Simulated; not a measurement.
# Mo2CO2 monolayer: a soft mode frozen in, part 2 of 2

Wanted: the energy along a soft mode of Mo2CO2 monolayer and the structure at the end.

DFT LDA, scalar-relativistic, plane waves, PAW.

So far, highest frequency on the path or at a solved wavevector (cm⁻¹): step 2 (response at finite wavevector) 780. Also lowest frequency on the path (cm⁻¹): step 2 -158.

**6. Relaxing from the distorted cell**

Starting from the lowest point found, all atoms and the cell are let go, so that strain and other modes of the same symmetry can join in.

input.yaml

```yaml
crystal:
  lattice:
    - [3.0473603928, 0.0, 0.0]
    - [0.0, 5.2781830292, 0.0]
    - [0.0, 0.0, 32.6]
  atoms:
    - { symbol: C, position: [0.0, 0.0035664919, 0.3091335484] }
    - { symbol: C, position: [0.5, 0.4964335081, 0.3043633841] }
    - { symbol: Mo, position: [0.0, 0.3455765243, 0.3406421393] }
    - { symbol: Mo, position: [0.5, 0.8210901424, 0.3408498319] }
    - { symbol: Mo, position: [0.5, 0.1544234757, 0.2728547932] }
    - { symbol: Mo, position: [1.0, 0.6789098576, 0.2726471006] }
    - { symbol: O, position: [0.5, 0.1682214929, 0.3725077349] }
    - { symbol: O, position: [1.0, 0.6651118404, 0.3759218282] }
    - { symbol: O, position: [0.0, 0.3317785071, 0.2409891976] }
    - { symbol: O, position: [0.5, 0.8348881596, 0.2375751044] }
  periodic: [true, true, false]
kpoints:
  mp_grid: { grid: [12, 8, 1] }
hamiltonian:
  xc: lda
scf:
  occupations: { method: methfessel_paxton, width: 0.15 }
output:
  forces: true
  stress: true
  eigenvalues: true
  write_density: true
  write_potential: true
  elf: true
  volumetric_format: npy
relax:
  adjacent_minimum: "off"
  f_tol: 0.002
  max_steps: 120
  cell: { stress_2d_tol: 0.005 }
```

Launch:

```
$ dft run input.yaml --threads 8 --pin off --max-ram 14336MiB --backend cpu --events-out ev --progress --plain --runs-dir out
```

Numbers of over 12 decimals in the logs are rounded to 6 here.

The program printed:

```text
[...]
Crystal: 10 atoms, lattice volume = 524.356 Å³
Basis set: ecut = 420 eV, 10235 PW (Γ)
Bands: 54, of which v1, the nominal top of the filled ones, is band 44 counted from 1 (43 counted from 0)
Symmetry: 4 space group operations
[...]
k-points: 35 of 96
[...]
SCF iter   1: F=—  HF=-22077.888895 eV  |F-HF|=—  |Δ(HF+E_count)|=         —  Δρ=5.84e-3  dr2=1.21e-1  ethr=1.77e-3  ⟨swp⟩=11.9  Hψ=13239  notcnv=0
[...]
SCF iter   9: F=-22077.860754 eV  HF=-22077.860754 eV  |F-HF|=1.24e-10  |Δ(HF+E_count)|=   4.23e-9  S|Δr|=    0.00e0  Δρ=1.89e-7  dr2=9.97e-11  ethr=1.34e-12  ⟨swp⟩=11.9  Hψ=16997  notcnv=0
SCF 1 converged in 9 iterations: F = -22077.860754 eV  dr2 = 9.97e-11
[...]
relax step   1: F+E_penalty+E_count = -22077.86075448 eV  Δ(F+E_penalty+E_count) = +0.000e0 eV  max|allowed force component| = 2.426e-1 eV/Å  Δτ_max = 0.0000 Å  P = -0.696 N/m  Ω = 524.356 Å³  fix = [c, alpha, beta]  reactions: c +0.000 N/m; alpha +0.000 N/m/rad  (9 SCF iters, dr2 threshold 1.00e-7 eV, accepted)
[... from here on, the SCF cycles and remarks between the steps are left out ...]
relax step   2: F+E_penalty+E_count = -22077.87529421 eV  Δ(F+E_penalty+E_count) = -1.454e-2 eV  max|allowed force component| = 1.959e-1 eV/Å  Δτ_max = 0.0327 Å  P = +0.285 N/m  Ω = 518.818 Å³  energy of the carried Pulay correction = +5.080e-3 eV  fix = [c, alpha, beta]  reactions: c +0.000 N/m; alpha +0.000 N/m/rad  (6 SCF iters, dr2 threshold 1.00e-6 eV, accepted)
relax step   3: F+E_penalty+E_count = -22077.88189574 eV  Δ(F+E_penalty+E_count) = -6.602e-3 eV  max|allowed force component| = 1.365e-1 eV/Å  Δτ_max = 0.0146 Å  P = +0.078 N/m  Ω = 520.071 Å³  energy of the carried Pulay correction = +3.926e-3 eV  fix = [c, alpha, beta]  reactions: c -0.000 N/m; alpha +0.000 N/m/rad  (5 SCF iters, dr2 threshold 1.00e-6 eV, accepted)
relax step   4: F+E_penalty+E_count = -22077.89266964 eV  Δ(F+E_penalty+E_count) = -1.077e-2 eV  max|allowed force component| = 1.006e-1 eV/Å  Δτ_max = 0.0229 Å  P = -0.375 N/m  Ω = 519.713 Å³  energy of the carried Pulay correction = +4.256e-3 eV  fix = [c, alpha, beta]  reactions: c -0.000 N/m; alpha -0.000 N/m/rad  (5 SCF iters, dr2 threshold 1.00e-6 eV, accepted)
relax step   5: F+E_penalty+E_count = -22077.90441156 eV  Δ(F+E_penalty+E_count) = -1.174e-2 eV  max|allowed force component| = 1.608e-1 eV/Å  Δτ_max = 0.0432 Å  P = -0.646 N/m  Ω = 516.600 Å³  energy of the carried Pulay correction = +7.130e-3 eV  fix = [c, alpha, beta]  reactions: c +0.000 N/m; alpha +0.000 N/m/rad  (7 SCF iters, dr2 threshold 6.32e-7 eV, accepted)
relax step   6: F+E_penalty+E_count = -22077.91448730 eV  Δ(F+E_penalty+E_count) = -1.008e-2 eV  max|allowed force component| = 1.257e-1 eV/Å  Δτ_max = 0.0216 Å  P = -0.492 N/m  Ω = 513.863 Å³  energy of the carried Pulay correction = +9.672e-3 eV  fix = [c, alpha, beta]  reactions: c +0.000 N/m; alpha -0.000 N/m/rad  (5 SCF iters, dr2 threshold 1.00e-6 eV, accepted)
relax step   7: F+E_penalty+E_count = -22077.86381752 eV  Δ(F+E_penalty+E_count) = +5.067e-2 eV  max|allowed force component| = 9.379e-1 eV/Å  Δτ_max = 0.1950 Å  P = +1.194 N/m  Ω = 491.776 Å³  energy of the carried Pulay correction = +3.068e-2 eV  fix = [c, alpha, beta]  (7 SCF iters, dr2 threshold 9.88e-7 eV, rejected (line search))
relax step   8: F+E_penalty+E_count = -22077.67715146 eV  Δ(F+E_penalty+E_count) = +2.373e-1 eV  max|allowed force component| = 8.018e-1 eV/Å  Δτ_max = 0.0973 Å  P = +6.578 N/m  Ω = 498.235 Å³  energy of the carried Pulay correction = +2.445e-2 eV  fix = [c, alpha, beta]  (15 SCF iters, rejected (line search))
relax step   9: F+E_penalty+E_count = -22077.93745476 eV  Δ(F+E_penalty+E_count) = -2.297e-2 eV  max|allowed force component| = 1.182e-1 eV/Å  Δτ_max = 0.0486 Å  P = -0.624 N/m  Ω = 508.814 Å³  energy of the carried Pulay correction = +1.440e-2 eV  fix = [c, alpha, beta]  reactions: c +0.000 N/m; alpha -0.000 N/m/rad  (14 SCF iters, accepted)
relax step  10: F+E_penalty+E_count = -22077.99244005 eV  Δ(F+E_penalty+E_count) = -5.499e-2 eV  max|allowed force component| = 3.416e-1 eV/Å  Δτ_max = 0.0968 Å  P = -0.849 N/m  Ω = 498.442 Å³  energy of the carried Pulay correction = +2.425e-2 eV  fix = [c, alpha, beta]  reactions: c +0.000 N/m; alpha -0.000 N/m/rad  (7 SCF iters, dr2 threshold 8.73e-7 eV, accepted)
relax step  11: F+E_penalty+E_count = -22078.00233285 eV  Δ(F+E_penalty+E_count) = -9.893e-3 eV  max|allowed force component| = 6.669e-1 eV/Å  Δτ_max = 0.1450 Å  P = +1.030 N/m  Ω = 484.000 Å³  energy of the carried Pulay correction = +3.830e-2 eV  fix = [c, alpha, beta]  (6 SCF iters, dr2 threshold 1.00e-6 eV, rejected (line search))
relax step  12: F+E_penalty+E_count = -22078.06616478 eV  Δ(F+E_penalty+E_count) = -7.372e-2 eV  max|allowed force component| = 4.092e-1 eV/Å  Δτ_max = 0.0725 Å  P = -0.291 N/m  Ω = 491.584 Å³  energy of the carried Pulay correction = +3.087e-2 eV  fix = [c, alpha, beta]  reactions: c +0.000 N/m; alpha -0.000 N/m/rad  (11 SCF iters, accepted)
[...]
relax step  20: F+E_penalty+E_count = -22078.11088104 eV  Δ(F+E_penalty+E_count) = +2.322e-2 eV  max|allowed force component| = 1.538e-3 eV/Å  Δτ_max = 0.0000 Å  P = -0.306 N/m  Ω = 487.377 Å³  fix = [c, alpha, beta]  reactions: c -0.000 N/m; alpha -0.000 N/m/rad  stress off target by 3.26e-1 N/m on what of the cell is left free  SCF on the basis re-selected at this cell (its energy is not comparable with the rows above)  (10 SCF iters)
relax step  21: F+E_penalty+E_count = -22078.11199877 eV  Δ(F+E_penalty+E_count) = -1.118e-3 eV  max|allowed force component| = 1.341e-2 eV/Å  Δτ_max = 0.0035 Å  P = +0.075 N/m  Ω = 486.423 Å³  energy of the carried Pulay correction = +9.295e-4 eV  fix = [c, alpha, beta]  reactions: c +0.000 N/m; alpha +0.000 N/m/rad  (5 SCF iters, dr2 threshold 1.26e-7 eV, accepted)
relax step  22: F+E_penalty+E_count = -22078.11183971 eV  Δ(F+E_penalty+E_count) = +1.591e-4 eV  max|allowed force component| = 2.212e-3 eV/Å  Δτ_max = 0.0011 Å  P = +0.002 N/m  Ω = 486.621 Å³  energy of the carried Pulay correction = +7.372e-4 eV  fix = [c, alpha, beta]  reactions: c -0.000 N/m; alpha +0.000 N/m/rad  (5 SCF iters, dr2 threshold 1.12e-8 eV, accepted)
relax step  23: F+E_penalty+E_count = -22078.11183267 eV  Δ(F+E_penalty+E_count) = +7.034e-6 eV  max|allowed force component| = 5.497e-4 eV/Å  Δτ_max = 0.0003 Å  P = -0.003 N/m  Ω = 486.629 Å³  energy of the carried Pulay correction = +7.294e-4 eV  fix = [c, alpha, beta]  reactions: c -0.000 N/m; alpha -0.000 N/m/rad  (5 SCF iters, dr2 threshold 3.06e-10 eV, accepted)
relax step  24: F+E_penalty+E_count = -22078.11183750 eV  Δ(F+E_penalty+E_count) = -4.828e-6 eV  max|allowed force component| = 3.705e-4 eV/Å  Δτ_max = 0.0000 Å  P = -0.001 N/m  Ω = 486.624 Å³  energy of the carried Pulay correction = +7.342e-4 eV  fix = [c, alpha, beta]  reactions: c +0.000 N/m; alpha -0.000 N/m/rad  (5 SCF iters, dr2 threshold 5.56e-11 eV, accepted)
relax step  25: F+E_penalty+E_count = -22078.11113355 eV  Δ(F+E_penalty+E_count) = +7.039e-4 eV  max|allowed force component| = 3.830e-4 eV/Å  Δτ_max = 0.0000 Å  P = -0.007 N/m  Ω = 486.624 Å³  fix = [c, alpha, beta]  reactions: c +0.000 N/m; alpha -0.000 N/m/rad  stress off target by 8.16e-3 N/m on what of the cell is left free  SCF on the basis re-selected at this cell (its energy is not comparable with the rows above)  (8 SCF iters)
relax step  26: F+E_penalty+E_count = -22078.11115051 eV  Δ(F+E_penalty+E_count) = -1.696e-5 eV  max|allowed force component| = 2.474e-4 eV/Å  Δτ_max = 0.0000 Å  P = +0.000 N/m  Ω = 486.607 Å³  energy of the carried Pulay correction = +1.680e-5 eV  fix = [c, alpha, beta]  reactions: c -0.000 N/m; alpha +0.000 N/m/rad  (5 SCF iters, dr2 threshold 7.91e-11 eV, accepted)
relax step  27: F+E_penalty+E_count = -22078.11114278 eV  Δ(F+E_penalty+E_count) = +7.735e-6 eV  max|allowed force component| = 2.473e-4 eV/Å  Δτ_max = 0.0000 Å  P = +0.000 N/m  Ω = 486.607 Å³  fix = [c, alpha, beta]  reactions: c +0.000 N/m; alpha +0.000 N/m/rad  stress off target by 7.44e-4 N/m on what of the cell is left free  SCF on the basis re-selected at this cell (its energy is not comparable with the rows above)  (9 SCF iters)
[...]
WARN: The output density's exchange-correlation potential varies sharply where the density is thin. Do not read a vacuum level from v_tot or v_xc, or from such a field of the output density. On a cell that repeats whose density bears no net charge and no dipole along the vacuum's axis use v_es (v_loc + v_h of the components); under efield.dipole_correction with no amplitude use v_es + v_field, which holds any externa [...]
SCF converged after 9 iterations
[...]
Free energy (F): -22078.111143 eV
[...]
Internal energy: -22078.116161 eV  (E = F + TS)
E sigma→0 (E₀):  -22078.112397 eV
Entropy (-TS):   0.005018 eV (0.502 meV/atom)
Fermi energy:    -7.115832 eV
[...]
--- Forces (eV/Å), atoms counted from 1 ---
  atom   1  C      0.00000000    -0.00002253     0.00001710
  atom   2  C      0.00000000     0.00002253    -0.00001710
  atom   3  Mo     0.00000000    -0.00024725    -0.00000627
  atom   4  Mo     0.00000000    -0.00018709     0.00010953
  atom   5  Mo     0.00000000     0.00024725     0.00000627
  atom   6  Mo     0.00000000     0.00018709    -0.00010953
  atom   7  O      0.00000000     0.00018015     0.00007065
  atom   8  O      0.00000000     0.00015845    -0.00002766
  atom   9  O      0.00000000    -0.00018015    -0.00007065
  atom  10  O      0.00000000    -0.00015845     0.00002766
  max |Σ_I F_I| component: 5.42e-20 eV/Å
--- 2D stress c σ (N/m, compression-positive) ---
       -0.000419       0.000000       0.000000
        0.000000       0.000744      -0.000000
        0.000000      -0.000000       0.000000
  P = ½ c Tr σ = 0.0002 N/m
--- Band table (eV; the first three rows and the last of 35) ---
  k-point 0: bands = [... 40 lower, -8.4434, -8.1331, -7.7221, -7.3695, -7.0327, -6.5796, -5.8748, -5.5738, ... 6 higher]
  k-point 1: bands = [... 40 lower, -8.5542, -7.9893, -7.7239, -7.3710, -6.9570, -6.6589, -5.9878, -5.7855, ... 6 higher]
  k-point 2: bands = [... 40 lower, -8.6900, -7.9343, -7.7482, -7.3465, -6.8807, -6.7476, -6.4572, -5.6402, ... 6 higher]
  k-point 34: bands = [... 40 lower, -8.6704, -8.6704, -7.5031, -7.5031, -5.5035, -5.5035, -5.0356, -5.0356, ... 6 higher]
--- Relaxed structure (24 steps of the walk, 21 accepted, 3 SCFs on fresh bases) ---
  F+E_penalty+E_count = -22078.11114278 eV   max|allowed force component| = 2.473e-4 eV/Å   (the final SCF, on the basis selected at the relaxed cell)
  cell:  # Å, volume = 486.6066 Å³
    - [2.957386, 0.0, 0.0]
    - [0.0, 5.047222, 0]
    - [0.0, 0, 32.6]
  atoms:
    - { symbol: C, position: [0, 0.00404604, 0.309917] }
    - { symbol: C, position: [0.5, 0.495954, 0.303580] }
    - { symbol: Mo, position: [0, 0.390689, 0.344597] }
    - { symbol: Mo, position: [0.5, 0.818227, 0.347897] }
    - { symbol: Mo, position: [0.5, 0.109311, 0.268900] }
    - { symbol: Mo, position: [1.0, 0.681773, 0.265600] }
    - { symbol: O, position: [0.5, 0.187501, 0.374762] }
    - { symbol: O, position: [1.0, 0.703588, 0.385981] }
    - { symbol: O, position: [0, 0.312499, 0.238734] }
    - { symbol: O, position: [0.5, 0.796412, 0.227516] }
```

The job ended after 5.9 min (8 threads of Arm Neoverse V2, shared host; peak memory 1.9 GiB).

The steps of the relaxation (22 of 27):

```
step  energy less that of the first step (eV)  largest force component (eV/Å)  volume (Å³)
   1                                   0.0000                          0.2426       524.36
   2                                  -0.0145                          0.1959       518.82
   3                                  -0.0211                          0.1365       520.07
   5                                  -0.0437                          0.1608       516.60
   6                                  -0.0537                          0.1257       513.86
   7                                  -0.0031                          0.9379       491.78
   8                                   0.1836                          0.8018       498.23
  10                                  -0.1317                          0.3416       498.44
  11                                  -0.1416                          0.6669       484.00
  12                                  -0.2054                          0.4092       491.58
  13                                  -0.2569                          0.3306       485.85
  15                                  -0.2688                          0.1312       488.65
  16                                  -0.2733                          0.0510       486.76
  17                                  -0.2732                          0.0147       487.42
  18                                  -0.2733                          0.0091       487.42
 20*                                  -0.2501                          0.0015       487.38
  21                                  -0.2512                          0.0134       486.42
  22                                  -0.2511                          0.0022       486.62
  23                                  -0.2511                          0.0006       486.63
 25*                                  -0.2504                          0.0004       486.62
  26                                  -0.2504                          0.0002       486.61
 27*                                  -0.2504                          0.0002       486.61
```

Relaxation steps marked * repeat the geometry before them on a plane-wave basis chosen anew for their cell, so energy and pressure can jump there. Other such steps can lie between the rows shown. Relaxation steps 7, 8, 11 were tried and not accepted.

The run keeps the 4 symmetry operations that it works with, so distortions that break them were not tested.

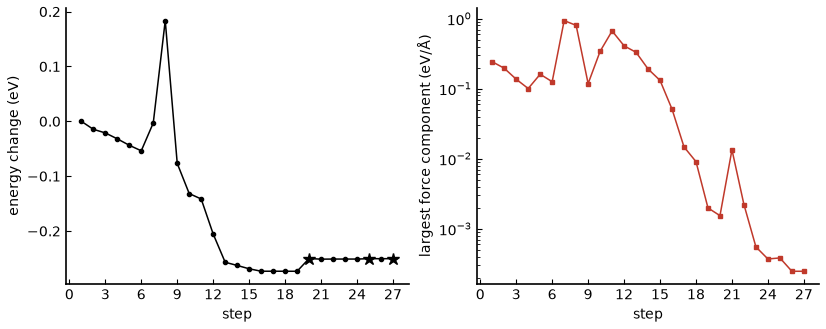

Energy and largest force along the relaxation. Stars mark steps on a basis chosen anew.

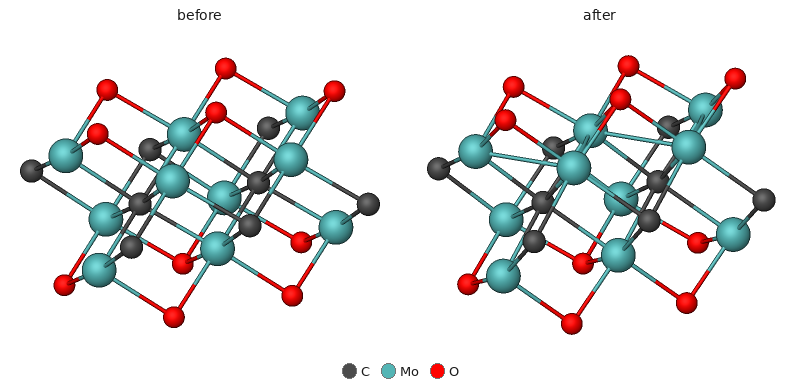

Before and after, at one scale.

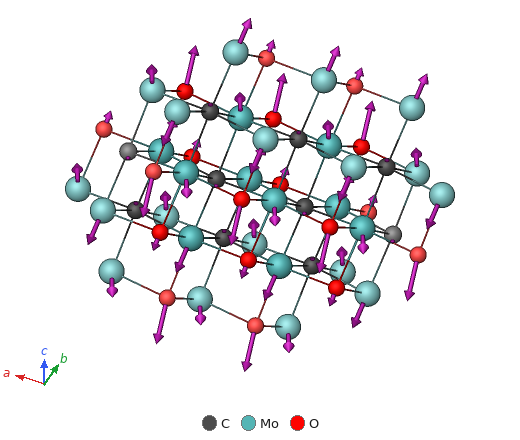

Displacements in the relaxation, exaggerated, measured against the changing cell; the longest in the cell stands for 0.38 Å. 2×1×1 cells are drawn. Some periodic images of atoms are drawn too.

```csv
cell as run,before,after,change
a (Å),3.047,2.957,-3.0 %
b (Å),5.278,5.047,-4.4 %
```

The atoms that moved most (Å, along periodic axes as changes of fractional coordinates times the final cell, across vacuum about the mean position):

| atom | dx | dy | dz | length |
| --- | --- | --- | --- | --- |
| O8 | 0.000 | 0.194 | 0.328 | 0.381 |
| O10 | 0.000 | -0.194 | -0.328 | 0.381 |
| Mo5 | 0.000 | -0.228 | -0.129 | 0.262 |
| Mo3 | 0.000 | 0.228 | 0.129 | 0.262 |
| Mo4 | 0.000 | -0.014 | 0.230 | 0.230 |
| Mo6 | 0.000 | 0.014 | -0.230 | 0.230 |
| O9 | 0.000 | -0.097 | -0.074 | 0.122 |
| O7 | 0.000 | 0.097 | 0.074 | 0.122 |

The relaxed structure:

```
C Mo O
1.0
     2.95739    0.00000    0.00000
     0.00000    5.04722    0.00000
     0.00000    0.00000   32.60000
C Mo O
2 4 4
Direct
  0.00000 0.00405 0.30992
  0.50000 0.49595 0.30358
  0.00000 0.39069 0.34460
  0.50000 0.81823 0.34790
  0.50000 0.10931 0.26890
  0.00000 0.68177 0.26560
  0.50000 0.18750 0.37476
  0.00000 0.70359 0.38598
  0.00000 0.31250 0.23873
  0.50000 0.79641 0.22752
```

This step gave:

```yaml
area_per_atom: 1.493 Å²
```

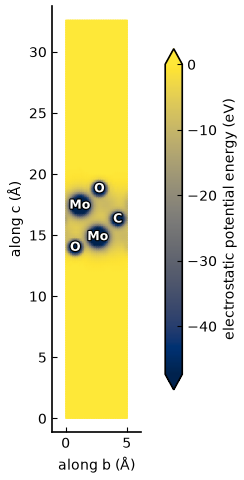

Electrostatic potential energy in the bc plane at fractional x = 0.000, with atoms of C and Mo and O within 0.2 Å of it. With pseudopotentials it is smooth inside the atoms' cores, unlike the true potential. The map starts off the cell's origin, so that atoms lie inside it.

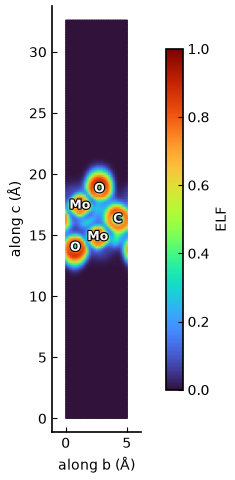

ELF in the bc plane at fractional x = 0.000, with atoms of C and Mo and O within 0.2 Å of it. It is the smooth field of the valence electrons, not physical close to the nuclei. The map starts off the cell's origin, so that atoms lie inside it.

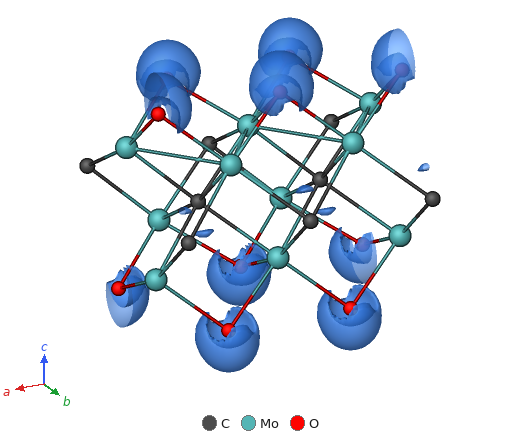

Surface of ELF = 0.8. 2×1×1 cells are drawn.

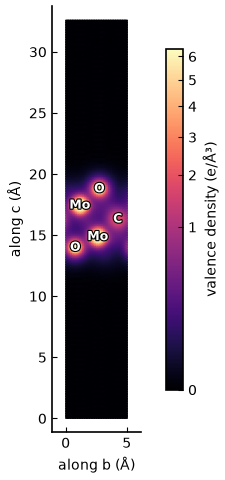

Valence density in the bc plane at fractional x = 0.000, with atoms of C and Mo and O within 0.2 Å of it. It is the smooth field of the valence electrons, not physical close to the nuclei. The map starts off the cell's origin, so that atoms lie inside it. The colour scale is stretched toward low values.

The distorted start has space group P2_1/m; the relaxation ends in P2_1/m.

**7. The phases reached**

The phases reached along the modes that were followed are set side by side.

Energies are those of the first relaxation, on the mesh of the frozen mode; space group, volume and gap are those of the last relaxation. Phases, by row:

| mode frozen in | space group | energy from parent (meV/atom) | volume (Å³/atom) | gap on mesh (eV) | lowest zone-centre optical mode (cm⁻¹) | largest shift (Å) |
| --- | --- | --- | --- | --- | --- | --- |
| parent | P-3m1 | 0 | 52.44 | 0 | – | – |
| q = (0, -0.5, 0), 122i cm⁻¹ | P2/c | -11.79 | 52.41 | 0 | – | 0.15 |
| q = (0, -0.5, 0), 106i cm⁻¹ | P2_1/m | -27.42 | 48.66 | 0 | – | 0.426 |

**8. Outcome**

* unstable mode of the parent: q = (0, -0.5, 0), 106i cm⁻¹
* depth at the lowest point sampled: 2.32 meV/atom
* largest atomic shift at that point: 0.08 Å
* space group reached (within 0.01 Å): P2_1/m
* energy gained over the parent (first relaxation, on the mesh of the frozen mode): 27.4 meV/atom
* area per atom, phase reached: 1.49 Å²

In words: Along this mode the structure falls into P2_1/m, 27.4 meV/atom below the parent. At the parent's cell the well is 2.318 meV/atom deep on the steps tried, with its lowest point at a shift of 0.08 Å. Relaxing atoms and cell changes the gain by +25.10 meV/atom against the lowest step (energies at zero smearing). Most of the total comes from this relaxation. The modes of the phase reached were not computed on this path. Of the 2 patterns followed to their end from this parent, this one reaches the lowest energy. Each path keeps the symmetry of its pattern, so a lower phase may lie along a pattern not tried. With no gap, or one that is small against the smearing, the frequencies hang on the k mesh and the smearing, most of all near Kohn anomalies. In a sheet or slab the interpolated bending branch near Γ is rough, since the rotational sum rule isn't imposed. The starting cell was built on a prototype and not taken from a measurement.

[Logs are printed without paths, hosts, clocks, repeated set-up lines and the standing remarks that a program may print on its own settings, such as how far it seeks lower states.]

[Hosts, paths, dates, database ids (printed as entryN), source tags and the programs' standing remarks are cut or masked in the printed files.]
